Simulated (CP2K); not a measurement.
# C3H3F3 (SMILES FCC=C(F)F): GFN2-xTB

What is the energy difference between two shapes of C3H3F3 at GFN2-xTB? 

Program for the calculation: CP2K 2026.2.

## Step 1: The molecule

C3H3F3 has 9 atoms, charge 0, and is taken as a singlet. As SMILES, `FCC=C(F)F`. The coordinates come from a PBE0-D4/def2-TZVP relaxation. This is a higher conformer, about 10 kJ/mol above the lowest found by a separate search.

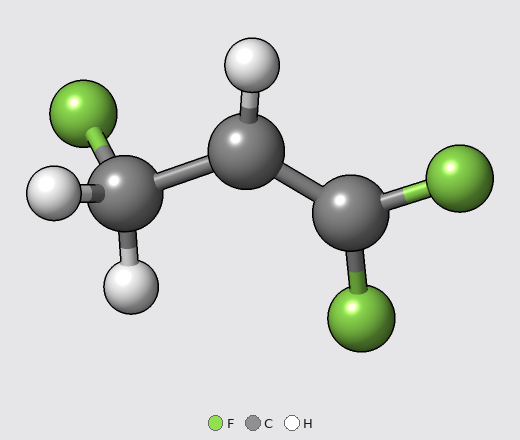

Viewed from a chosen angle; fluorine green, carbon grey, hydrogen white.

## Step 2: Energy and gradient at GFN2-xTB

The input, molecule.xyz:

```xyz
9

F     -0.358300    -2.020900    -0.611200
C      0.505400    -0.954000    -0.400200
C     -0.088900     0.010600     0.554900
C     -0.480400     1.220700     0.203800
F     -0.387500     1.733200    -1.000400
F     -1.009200     2.099000     1.020000
H      0.705000    -0.487800    -1.366900
H      1.435700    -1.372200    -0.005400
H     -0.233300    -0.274900     1.588400
```

The input, calc.inp:

```
&GLOBAL
  PROJECT_NAME calc
  RUN_TYPE ENERGY_FORCE
  PRINT_LEVEL MEDIUM
&END
&FORCE_EVAL
  METHOD QS
  &DFT
    &QS
      METHOD XTB
      EPS_DEFAULT 1.0E-10
      &XTB
        GFN_TYPE TBLITE
        &TBLITE
          METHOD GFN2
        &END
        CHECK_ATOMIC_CHARGES F
      &END
    &END
    &POISSON
      PERIODIC NONE
      POISSON_SOLVER ANALYTIC
    &END
    # SCF settings
    &SCF
      SCF_GUESS ATOMIC
      EPS_SCF 1.0E-07
      MAX_SCF 150
      ADDED_MOS 2
      &DIAGONALIZATION
        ALGORITHM STANDARD
      &END
      &MIXING
        METHOD DIRECT_P_MIXING
        ALPHA 0.4
      &END
    &END
    &PRINT
      &MOMENTS
        PERIODIC F
        REFERENCE COM
        MAX_MOMENT 1
      &END
      &MO ON
        ENERGIES T
        OCCUPATION_NUMBERS T
        NDIGITS 6
        &EACH
          QS_SCF 0
        &END
        ADD_LAST NUMERIC
      &END
      &HIRSHFELD OFF
      &END
    &END
  &END
  # atoms, cell and kinds
  &SUBSYS
    &CELL
      ABC 12.4 14.1 13
      PERIODIC NONE
    &END
    &TOPOLOGY
      COORD_FILE_NAME molecule.xyz
      COORD_FILE_FORMAT XYZ
      &CENTER_COORDINATES
      &END
    &END
  &END
  &PRINT
    &FORCES ON
    &END
  &END
&END
```

Started as:

```
OMP_NUM_THREADS=1 cp2k.psmp calc.inp > calc.out
```

The program printed:

```text
CP2K| version string:                                       CP2K version 2026.2
[...]
 GLOBAL| Method name                                                        CP2K
[...]
 GLOBAL| Run type                                                   ENERGY_FORCE
[...]
                             - Atoms:                                          9
[...]
                             - Spherical basis functions:                     27
[...]
 Number of electrons:                                                         36
[...]
  *** SCF run converged in    15 steps ***
[...]
  Fermi energy:                                                -0.29030402504994
[...]
 TB_DIPOLE| Moment [Debye]          1.77951049      -0.19171827       0.82415440
 TB_DIPOLE| Derivative [a.u.]       0.00000000       0.00000000       0.00000000
[...]
 ENERGY| Total FORCE_EVAL ( QS ) energy [hartree]            -22.116864720947415
 FORCES| Atomic forces [hartree/bohr]
 FORCES|   Atom     x               y               z               |f|
 FORCES|      1  5.79889387E-03  5.88907575E-03  6.86223750E-04   8.29332782E-03
 FORCES|      2  2.20031531E-04 -7.40461286E-03 -3.07291241E-03   8.01994365E-03
 FORCES|      3 -2.70055880E-03  5.33650191E-03  7.97733244E-03   9.97041139E-03
 FORCES|      4  1.60258992E-03 -1.04076899E-02  1.52479914E-03   1.06401746E-02
 FORCES|      5  1.35956474E-03  4.57239294E-03 -1.00285462E-02   1.11052660E-02
 FORCES|      6 -4.00548698E-03  7.45250375E-03  7.24254934E-03   1.11372465E-02
 FORCES|      7 -2.56700605E-03 -9.56719248E-04 -2.64286361E-03   3.80651545E-03
 FORCES|      8 -9.33074789E-05 -2.71378585E-03  1.20121299E-03   2.96921751E-03
 FORCES|      9  3.85279263E-04 -1.76766649E-03 -2.88779544E-03   3.40770413E-03
 FORCES| Sum    -1.96403224E-16 -1.18828558E-16 -8.80372164E-17
 FORCES| Total atomic force                                       2.45855657E-16
[...]
```

Run time: 0.42 s. Hardware: 1 thread of Arm Neoverse N1, shared host; peak memory 0.14 GiB.

## Step 3: The distorted shape at the same level

The input, molecule.xyz:

```xyz
9

F     -0.313995    -2.120399    -0.690695
C      0.484828    -0.926715    -0.335980
C     -0.111095     0.045797     0.565482
C     -0.449610     1.125606     0.169918
F     -0.435444     1.715105    -0.968862
F     -0.979202     2.136996     1.062889
H      0.675509    -0.509307    -1.410566
H      1.408803    -1.518566    -0.058270
H     -0.278496    -0.219713     1.635184
```

The input, molecule.inp:

```
&GLOBAL
  PROJECT_NAME molecule
  RUN_TYPE ENERGY_FORCE
  PRINT_LEVEL MEDIUM
&END GLOBAL
&FORCE_EVAL
  METHOD QUICKSTEP
  &DFT
    &QS
      METHOD XTB
      EPS_DEFAULT 1.0E-10
      &XTB
        GFN_TYPE TBLITE
        &TBLITE
          METHOD GFN2
        &END TBLITE
        CHECK_ATOMIC_CHARGES F
      &END XTB
    &END QS
    &POISSON
      PERIODIC NONE
      POISSON_SOLVER ANALYTIC
    &END POISSON
    &SCF
      SCF_GUESS ATOMIC
      EPS_SCF 1.0E-07
      MAX_SCF 150
      ADDED_MOS 2
      &DIAGONALIZATION
        ALGORITHM STANDARD
      &END DIAGONALIZATION
      &MIXING
        METHOD DIRECT_P_MIXING
        ALPHA 0.4
      &END MIXING
    &END SCF
    &PRINT
      &MOMENTS
        PERIODIC F
        REFERENCE COM
        MAX_MOMENT 1
      &END MOMENTS
      &MO ON
        ENERGIES T
        OCCUPATION_NUMBERS T
        NDIGITS 6
        &EACH
          QS_SCF 0
        &END EACH
        ADD_LAST NUMERIC
      &END MO
      &HIRSHFELD OFF
      &END HIRSHFELD
    &END PRINT
  &END DFT
  &SUBSYS
    &CELL
      ABC 12.4 14.3 13
      PERIODIC NONE
    &END CELL
    &TOPOLOGY
      COORD_FILE_NAME molecule.xyz
      COORD_FILE_FORMAT XYZ
      &CENTER_COORDINATES
      &END CENTER_COORDINATES
    &END TOPOLOGY
  &END SUBSYS
  &PRINT
    &FORCES ON
    &END FORCES
  &END PRINT
&END FORCE_EVAL
```

Started as:

```
OMP_NUM_THREADS=1 cp2k.psmp -i molecule.inp > molecule.out 2>&1
```

The program printed:

```text
CP2K| version string:                                       CP2K version 2026.2
[...]
 GLOBAL| Method name                                                        CP2K
[...]
 GLOBAL| Run type                                                   ENERGY_FORCE
[...]
                             - Atoms:                                          9
[...]
                             - Spherical basis functions:                     27
[...]
 Number of electrons:                                                         36
[...]
  *** SCF run converged in    15 steps ***
[...]
  Fermi energy:                                                -0.27982850156194
[...]
 TB_DIPOLE| Moment [Debye]          2.12545646      -0.52717823       0.62946060
 TB_DIPOLE| Derivative [a.u.]       0.00000000       0.00000000       0.00000000
[...]
 ENERGY| Total FORCE_EVAL ( QS ) energy [hartree]            -22.072191717021287
 FORCES| Atomic forces [hartree/bohr]
 FORCES|   Atom     x               y               z               |f|
 FORCES|      1  4.51304469E-03  3.44358260E-02  1.58812259E-02   3.81890956E-02
 FORCES|      2  2.13577111E-02 -5.99002296E-02 -6.59624903E-02   9.16255394E-02
 FORCES|      3  4.64319476E-02 -1.80973411E-01  8.78490608E-02   2.06457644E-01
 FORCES|      4 -7.92057964E-02  2.14246352E-01 -1.13513842E-02   2.28700485E-01
 FORCES|      5  4.52517118E-03  5.47903303E-03 -2.66299430E-02   2.75617641E-02
 FORCES|      6  1.51019976E-02 -3.34244007E-02 -2.30111831E-02   4.32986771E-02
 FORCES|      7 -5.45245358E-03 -5.79826809E-03  3.33977809E-02   3.43330880E-02
 FORCES|      8 -1.21019532E-02  2.40677753E-02  7.44865251E-03   2.79499106E-02
 FORCES|      9  4.83033103E-03  1.86732232E-03 -1.76217194E-02   1.83669264E-02
 FORCES| Sum    -4.51028104E-17  1.90602742E-16  1.45716772E-16
 FORCES| Total atomic force                                       2.44125063E-16
[...]
```

Run time: 0.42 s. Hardware: 1 thread of Arm Neoverse N1, shared host; peak memory 0.14 GiB.

## Step 4: Results

Level: GFN2-xTB.

```
                                                  quantity         value
                                 first shape: total energy  -22.11686 Eh
    first shape: dipole moment (from atomic charges alone)        1.97 D
                                  first shape: HOMO energy     -12.23 eV
                                  first shape: LUMO energy      -7.02 eV
                                first shape: HOMO–LUMO gap       5.21 eV
                     first shape: largest force on an atom    0.573 eV/Å
                             distorted shape: total energy  -22.07219 Eh
distorted shape: dipole moment (from atomic charges alone)        2.28 D
                              distorted shape: HOMO energy     -12.71 eV
                              distorted shape: LUMO energy      -6.74 eV
                            distorted shape: HOMO–LUMO gap       5.97 eV
                 distorted shape: largest force on an atom   11.760 eV/Å
                    energy change with the atoms displaced      1.216 eV
```

What this shows: With the atoms displaced the energy rises by 1.22 eV (117 kJ/mol). The first shape isn't relaxed at this level, so the change isn't measured from a minimum. The largest force (first shape) is 0.57 eV/Å: the shape isn't a stationary point for this species at this level.
